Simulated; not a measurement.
```
Cs Br
1.0
     7.55815    0.00000    0.00000
     0.00000    7.55815    0.00000
     0.00000    0.00000    7.55815
Cs Br
4 1
Direct
  0.50000 0.00000 0.00000
  0.00000 0.50000 0.00000
  0.00000 0.00000 0.50000
  0.50000 0.50000 0.50000
  0.00000 0.00000 0.00000
```

Space group Pm-3m; a structure generated by program, which may or may not match a known phase; computed without spin polarisation.

Theory: DFT PBE, scalar-relativistic, plane waves, PAW.

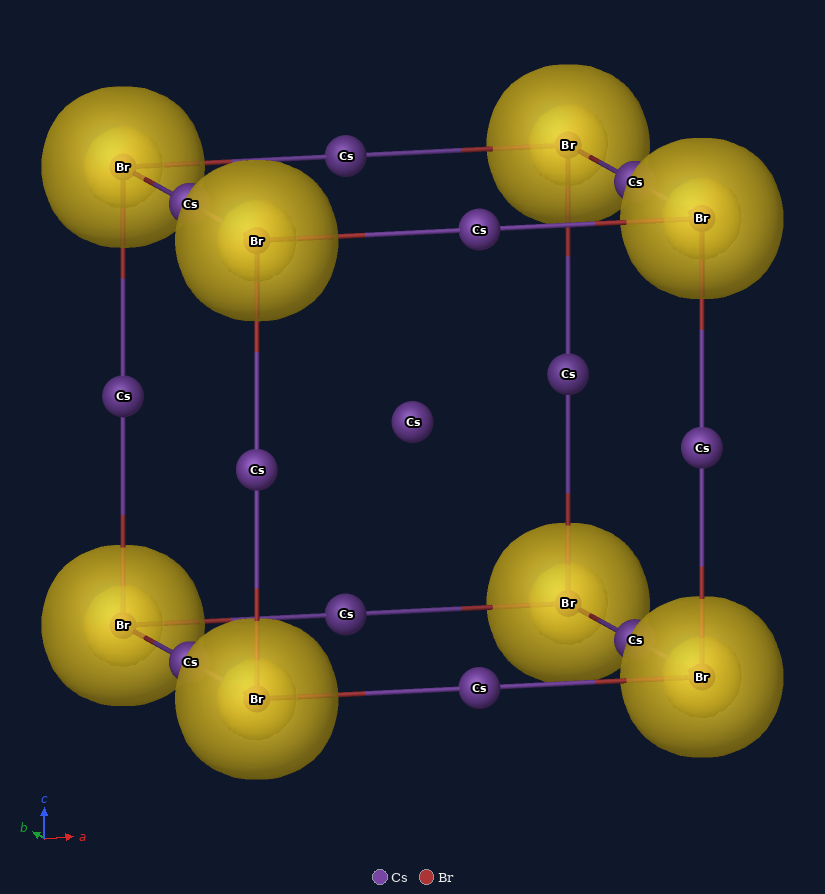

Cs4Br. Isosurface of the ELF at 0.75 (yellow), seen slightly off an axis. Only the valence region is drawn (cores and ρ < 0.01 e/Å³ removed). Sticks mark near contacts.

Core electrons are frozen (PAW), and the valence fields are smoothed inside the atomic spheres.

**Describe the localisation domains.**

At this value the surface marks out one region wrapped around Br (its valence shell), counted in one cell of 5 atoms. Any copies at cell faces, edges or corners count once.

Values along some short contacts:
Cs–Br (3.78 Å): the ELF is about 0.05 at the midpoint: no shared electron pair shows on this line.

Timing: the PBE single point behind this (5 atoms in its input) took 1.9 min of wall time on one thread of Arm Neoverse V1, with a peak memory of 0.95 GiB. The command was `dft run input.yaml --threads 1 --pin off --max-ram 2048MiB --backend cpu --events-out ev --progress --plain --runs-dir out`. The host was shared, so the time is rough. The program was a development build.
